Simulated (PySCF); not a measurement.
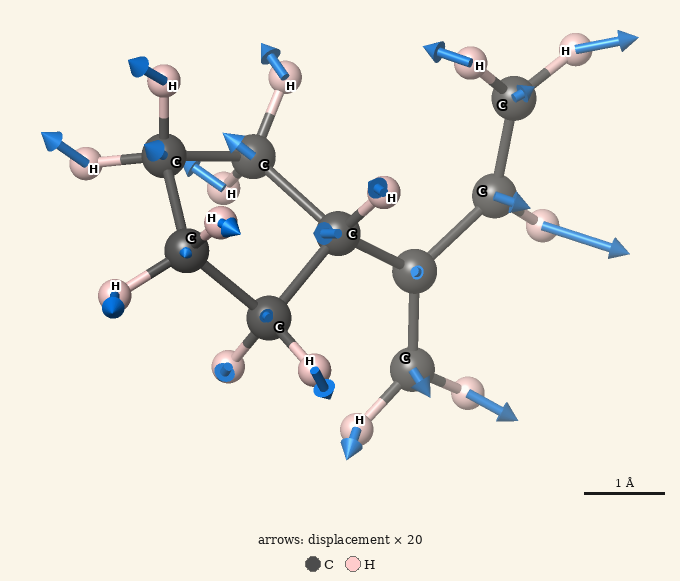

A relaxation of C9H14. The starting structure is drawn; blue arrows show the displacements, magnified 20 times. The two geometries are superimposed by the best rigid fit.

A ball-and-stick model, seen at a tilt.

The start comes from GFN2-xTB.

All numbers below come from PBE0-D3(BJ)/def2-SVP geometry optimisation, gas phase in PySCF 2.14.0, density-fitted response routines. 

Question: Atoms of which element are displaced furthest, and by how much?

Answer: Hydrogen: up to 0.058 Å, against 0.028 Å for carbon.

Question: What did the optimiser do to the structure, and how much energy did it gain?

Answer: After 4 geometry steps the energy has fallen by 6.35 kJ/mol. The largest force component goes from 0.72 to 0.017 eV/Å. An H atom moves most after the best rigid fit: 0.058 Å. Largest moves by element: H 0.058 Å, C 0.028 Å. Among the contacts that change: C–H 1.075 → 1.091 Å, C–C 1.328 → 1.340 Å, C–H 1.095 → 1.106 Å, C–C 1.460 → 1.468 Å. The run took about 100 core-seconds on a shared host.
